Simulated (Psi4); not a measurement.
SiClOF2: single-point calculation

System: SiClOF2, multiplicity 2, SMILES [O][Si](F)(F)Cl.
Method: wB97X-D/def2-SVPD, UKS (Psi4 1.11).

The geometry comes from this level: PBE0-D4/def2-TZVP.

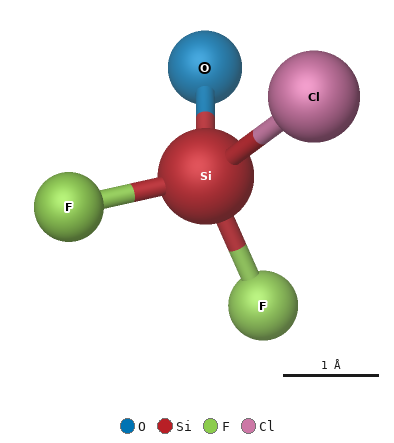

Fig. 1: The structure as given in the input (ball-and-stick view, seen at a tilt). Bond lengths as drawn: Cl–Si 2.01 Å, F–Si 1.57 Å and O–Si 1.64 Å.

Input file (calc.py):
```python
import psi4

psi4.set_memory(1600000000)
psi4.set_num_threads(1)
psi4.core.set_output_file('psi4.out', False)

molecule = psi4.geometry("""
0 2
O     -0.173100     0.048700     1.622400
Si     0.071000    -0.092200     0.005600
F     -0.374600    -1.493300    -0.542700
F      1.581700     0.074400    -0.383900
Cl    -1.055100     1.388700    -0.742800
units angstrom
symmetry c1
""")

psi4.set_options({
    'basis': 'def2-SVPD',
    'reference': 'uks',
    'scf_type': 'df',
    'scf_initial_accelerator': 'ediis',
})

e_tot, wfn = psi4.energy("WB97X-D", molecule=molecule, return_wfn=True)
print(f'WB97X-D energy: {e_tot:.10f} Eh')
```

Launch command:
```bash
python calc.py
```

What the program printed:
```
=> Loading Basis Set <=

    Name: DEF2-SVPD
    Role: ORBITAL
    Keyword: BASIS

   => WB97X-D: Empirical Dispersion <=

    Chai and Head-Gordon Dispersion Correction

        s6 =       1.000000

         ---------------------------------------------------------
                                   SCF
                              UKS Reference
                        1 Threads,   1525 MiB Core
         ---------------------------------------------------------

  ==> Geometry <==

    Molecular point group: c1
    Full point group: C1

    Geometry (in Angstrom), charge = 0, multiplicity = 2:

       Center              X                  Y                   Z               Mass
    ------------   -----------------  -----------------  -----------------  -----------------
         O           -0.047006814124    -0.120654494153     1.771812838920    15.994914619570
         SI           0.197093185876    -0.261554494153     0.155012838920    27.976926534650
         F           -0.248506814124    -1.662654494153    -0.393287161080    18.998403162730
         F            1.707793185876    -0.094954494153    -0.234487161080    18.998403162730
         CL          -0.929006814124     1.219345505847    -0.593387161080    34.968852682000

  Running in c1 symmetry.

  Rotational constants: A =      0.13944  B =      0.08390  C =      0.08347 [cm^-1]
  Rotational constants: A =   4180.15864  B =   2515.11480  C =   2502.41948 [MHz]
  Nuclear repulsion =  309.297036644550076

  Charge       = 0
  Multiplicity = 2
  Electrons    = 57
  Nalpha       = 29
  Nbeta        = 28

  ==> Algorithm <==

  SCF Algorithm Type is DF.
  DIIS enabled.
  MOM disabled.
  Fractional occupation disabled.
  Guess Type is SAD.
  Energy threshold   = 1.00e-06
  Density threshold  = 1.00e-06
  Integral threshold = 1.00e-12

  ==> Primary Basis <==

  Basis Set: DEF2-SVPD
    Blend: DEF2-SVPD
    Number of shells: 48
    Number of basis functions: 120
    Number of Cartesian functions: 130
    Spherical Harmonics?: true
    Max angular momentum: 2

  ==> DFT Potential <==

   => LibXC <=

    Version 7.1.2

   => Composite Functional: WB97X-D <=

    wB97X-D Hyb-GGA Exchange-Correlation Functional

    Deriv               =              1
    GGA                 =           TRUE
    Meta                =          FALSE

    Exchange Hybrid     =           TRUE
    MP2 Hybrid          =          FALSE

   => Exchange-Correlation Functionals <=

    1.0000   wB97X-D range-separated functional

   => Exact (HF) Exchange <=

    0.7780            HF,LR [omega = 0.2000]
    0.2220               HF

   => LibXC Density Thresholds  <==

    XC_HYB_GGA_XC_WB97X_D:  1.00E-14

   => Molecular Quadrature <=

    Radial Scheme          =       TREUTLER
    Pruning Scheme         =           NONE
    Nuclear Scheme         =       TREUTLER

    Blocking Scheme        =         OCTREE
    BS radius alpha        =              1
    Pruning alpha          =              1
    Radial Points          =             75
    Spherical Points       =            302
    Total Points           =         108918
    Total Blocks           =            904
    Max Points             =            256
    Max Functions          =            117
    Weights Tolerance      =       1.00E-15

   => Loading Basis Set <=

    Name: (DEF2-SVPD AUX)
    Role: JKFIT
    Keyword: DF_BASIS_SCF

  ==> Integral Setup <==

  DFHelper Memory: AOs need 0.160 GiB; user supplied 0.801 GiB.
  SCF_SUBTYPE=INCORE selected. In-core MEM_DF algorithm will be used.
  Using in-core AOs.

  ==> MemDFJK: Density-Fitted J/K Matrices <==

    J tasked:                   Yes
    K tasked:                   Yes
    wK tasked:                  Yes
    Omega:                2.000E-01
    Memory [MiB]:               820
    Algorithm:                 Core
    Schwarz Cutoff:           1E-12
    Mask sparsity (%):       0.9167
    Fitting Condition:        1E-10

   => Auxiliary Basis Set <=

  Basis Set: (DEF2-SVPD AUX)
    Blend: DEF2-UNIVERSAL-JKFIT
    Number of shells: 151
    Number of basis functions: 487
    Number of Cartesian functions: 589
    Spherical Harmonics?: true
    Max angular momentum: 4

  Cached 100.0% of DFT collocation blocks in 0.316 [GiB].

  Minimum eigenvalue in the overlap matrix is 6.3948429766E-04.
  Reciprocal condition number of the overlap matrix is 8.4674216441E-05.
    Using symmetric orthogonalization.

  ==> Pre-Iterations <==

  SCF Guess: Superposition of Atomic Densities via on-the-fly atomic UHF (no occupation information).

   -------------------------
    Irrep   Nso     Nmo
   -------------------------
     A        120     120
   -------------------------
    Total     120     120
   -------------------------

  ==> Iterations <==

                           Total Energy        Delta E     RMS |[F,P]|

   @DF-UKS iter SAD: -1023.65386176427216   -1.02365e+03   0.00000e+00
   @DF-UKS iter   1: -1023.79947909674217   -1.45617e-01   7.49473e-03 EDIIS/DIIS
   @DF-UKS iter   2: -1023.08858947405679    7.10890e-01   1.30972e-02 EDIIS/DIIS
   @DF-UKS iter   3: -1024.18084336869720   -1.09225e+00   1.60110e-03 EDIIS/DIIS
   @DF-UKS iter   4: -1024.19546972931539   -1.46264e-02   1.30867e-03 EDIIS/DIIS
   @DF-UKS iter   5: -1024.20731299053978   -1.18433e-02   4.65300e-04 EDIIS/DIIS
   @DF-UKS iter   6: -1024.21276997085920   -5.45698e-03   1.01282e-04 EDIIS/DIIS
   @DF-UKS iter   7: -1024.21337188605230   -6.01915e-04   6.45896e-05 DIIS
   @DF-UKS iter   8: -1024.21347303228845   -1.01146e-04   3.96469e-05 DIIS
   @DF-UKS iter   9: -1024.21352390220409   -5.08699e-05   1.63926e-05 DIIS
   @DF-UKS iter  10: -1024.21354178213824   -1.78799e-05   1.11293e-05 DIIS
   @DF-UKS iter  11: -1024.21355560651477   -1.38244e-05   5.09213e-06 DIIS
   @DF-UKS iter  12: -1024.21355892695169   -3.32044e-06   1.60257e-06 DIIS
   @DF-UKS iter  13: -1024.21355906100212   -1.34050e-07   9.02760e-07 DIIS
  Energy and wave function converged.

  ==> Post-Iterations <==

   Electrons on quadrature grid:
      Nalpha   =   29.0000050288 ; deviation = 5.029e-06
      Nbeta    =   28.0000038869 ; deviation = 3.887e-06
      Ntotal   =   57.0000089157 ; deviation = 8.916e-06

   @Spin Contamination Metric:   3.650823567E-03
   @S^2 Expected:                7.500000000E-01
   @S^2 Observed:                7.536508236E-01
   @S   Expected:                5.000000000E-01
   @S   Observed:                5.000000000E-01

    Orbital Energies [Eh]
    ---------------------

    Alpha Occupied:

       1A   -101.736365     2A    -66.437658     3A    -24.863477
       4A    -24.863431     5A    -19.367414     6A     -9.641515
       7A     -7.393416     8A     -7.387607     9A     -7.386476
      10A     -5.552265    11A     -3.901931    12A     -3.901685
      13A     -3.900474    14A     -1.341103    15A     -1.317882
      16A     -1.138777    17A     -0.981636    18A     -0.697802
      19A     -0.637162    20A     -0.621225    21A     -0.609154
      22A     -0.576725    23A     -0.573406    24A     -0.558188
      25A     -0.543109    26A     -0.520244    27A     -0.491795
      28A     -0.461926    29A     -0.460815

    Alpha Virtual:

      30A      0.049969    31A      0.102214    32A      0.116328
      33A      0.117857    34A      0.129052    35A      0.133557
      36A      0.137377    37A      0.152670    38A      0.174916
      39A      0.180971    40A      0.189771    41A      0.191802
      42A      0.204961    43A      0.232607    44A      0.249071
      45A      0.252076    46A      0.278793    47A      0.286410
      48A      0.293885    49A      0.304583    50A      0.319586
      51A      0.352490    52A      0.360303    53A      0.363030
      54A      0.374482    55A      0.381412    56A      0.394318
      57A      0.435644    58A      0.445535    59A      0.456286
      60A      0.460412    61A      0.549153    62A      0.580319
      63A      0.585728    64A      0.608640    65A      0.609286
      66A      0.628812    67A      0.646152    68A      0.661167
      69A      0.695527    70A      0.723787    71A      0.745507
      72A      0.760297    73A      0.762282    74A      0.775960
      75A      0.810205    76A      0.880159    77A      0.885204
      78A      0.914010    79A      0.941410    80A      0.966329
      81A      0.971229    82A      1.004216    83A      1.006141
      84A      1.039190    85A      1.039384    86A      1.064471
      87A      1.085239    88A      1.093962    89A      1.124635
      90A      1.261647    91A      1.279054    92A      1.279671
      93A      1.361219    94A      1.378866    95A      1.448226
      96A      1.523056    97A      1.581831    98A      1.634037
      99A      1.646003   100A      1.768366   101A      1.811330
     102A      1.853252   103A      1.865080   104A      2.096234
     105A      2.270200   106A      2.820028   107A      2.826203
     108A      2.865687   109A      2.919496   110A      3.170361
     111A      3.380765   112A      3.386766   113A      3.392892
     114A      3.394216   115A      3.420992   116A      3.424639
     117A      3.433366   118A      3.451939   119A      3.620346
     120A      3.723369

    Beta Occupied:

       1A   -101.735800     2A    -66.437854     3A    -24.863390
       4A    -24.863345     5A    -19.346910     6A     -9.640881
       7A     -7.392498     8A     -7.386109     9A     -7.386058
      10A     -5.552498    11A     -3.902141    12A     -3.901876
      13A     -3.900843    14A     -1.340701    15A     -1.317655
      16A     -1.068443    17A     -0.976082    18A     -0.694809
      19A     -0.636688    20A     -0.612920    21A     -0.603272
      22A     -0.572206    23A     -0.557432    24A     -0.554856
      25A     -0.508371    26A     -0.473464    27A     -0.465156
      28A     -0.451722

    Beta Virtual:

      29A     -0.155704    30A      0.051895    31A      0.106414
      32A      0.117547    33A      0.118809    34A      0.130706
      35A      0.134407    36A      0.140116    37A      0.160116
      38A      0.176524    39A      0.180868    40A      0.190233
      41A      0.196669    42A      0.210424    43A      0.237594
      44A      0.249183    45A      0.257080    46A      0.281168
      47A      0.288574    48A      0.293793    49A      0.304685
      50A      0.320573    51A      0.353835    52A      0.363093
      53A      0.364289    54A      0.377452    55A      0.382856
      56A      0.397857    57A      0.438812    58A      0.445582
      59A      0.457657    60A      0.460801    61A      0.551177
      62A      0.584744    63A      0.585305    64A      0.610314
      65A      0.613569    66A      0.634147    67A      0.648971
      68A      0.663204    69A      0.695990    70A      0.725607
      71A      0.745739    72A      0.763238    73A      0.763702
      74A      0.778602    75A      0.810473    76A      0.885275
      77A      0.886645    78A      0.915521    79A      0.942317
      80A      0.971469    81A      0.971777    82A      1.004919
      83A      1.008994    84A      1.040845    85A      1.041380
      86A      1.064799    87A      1.089942    88A      1.103037
      89A      1.125215    90A      1.271223    91A      1.280914
      92A      1.283996    93A      1.371040    94A      1.415175
      95A      1.476661    96A      1.526459    97A      1.582703
      98A      1.643014    99A      1.647687   100A      1.771791
     101A      1.821288   102A      1.853491   103A      1.865680
     104A      2.096614   105A      2.271112   106A      2.896666
     107A      2.907391   108A      2.938310   109A      2.947167
     110A      3.206703   111A      3.380889   112A      3.387404
     113A      3.393108   114A      3.394508   115A      3.421263
     116A      3.424818   117A      3.433548   118A      3.452221
     119A      3.622584   120A      3.723545

    Final Occupation by Irrep:
              A
    DOCC [    28 ]
    SOCC [     1 ]
    NA   [    29 ]
    NB   [    28 ]

  @DF-UKS Final Energy: -1024.21355906100212

   => Energetics <=

    Nuclear Repulsion Energy =            309.2970366445500758
    One-Electron Energy =               -2032.9768490616343115
    Two-Electron Energy =                 756.3010997115668488
    DFT Exchange-Correlation Energy =     -56.8339607478007025
    Empirical Dispersion Energy =          -0.0008856076840837
    VV10 Nonlocal Energy =                  0.0000000000000000
    Total Energy =                      -1024.2135590610021154

  UHF NO Occupations:
  HONO-2 :   27  A 1.9994575
  HONO-1 :   28  A 1.9993939
  HONO-0 :   29  A 1.0000000
  LUNO+0 :   30  A 0.0006061
  LUNO+1 :   31  A 0.0005425
  LUNO+2 :   32  A 0.0003965
  LUNO+3 :   33  A 0.0002715

Computation Completed

Properties will be evaluated at   0.000000,   0.000000,   0.000000 [a0]

Properties computed using the SCF density matrix

 Multipole Moments:

 ------------------------------------------------------------------------------------
     Multipole            Electronic (a.u.)      Nuclear  (a.u.)        Total (a.u.)
 ------------------------------------------------------------------------------------

 L = 1.  Multiply by 2.5417464519 to convert [e a0] to [Debye]
 Dipole X            :          0.4194107           -0.5221094           -0.1026987
 Dipole Y            :         -0.3867420            0.5355367            0.1487947
 Dipole Z            :         -1.3456357            1.1473129           -0.1983228
 Magnitude           :                                                    0.2683632

 ------------------------------------------------------------------------------------

	total time  =         10 seconds =       0.17 minutes
```

Standard output:
```
WB97X-D energy: -1024.2135590610 Eh
```

Key numbers:

- outcome: converged
- total energy: −1024.213559 hartree
- dispersion energy: −0.000886 hartree
- basis functions: 120
- ⟨S²⟩: 0.754
- dipole moment: 0.68 D
- hardware: 1 thread of AMD EPYC (Zen 5), 16 GiB of memory available, shared host
- wall time: 11 s
- peak memory: 0.7 GiB
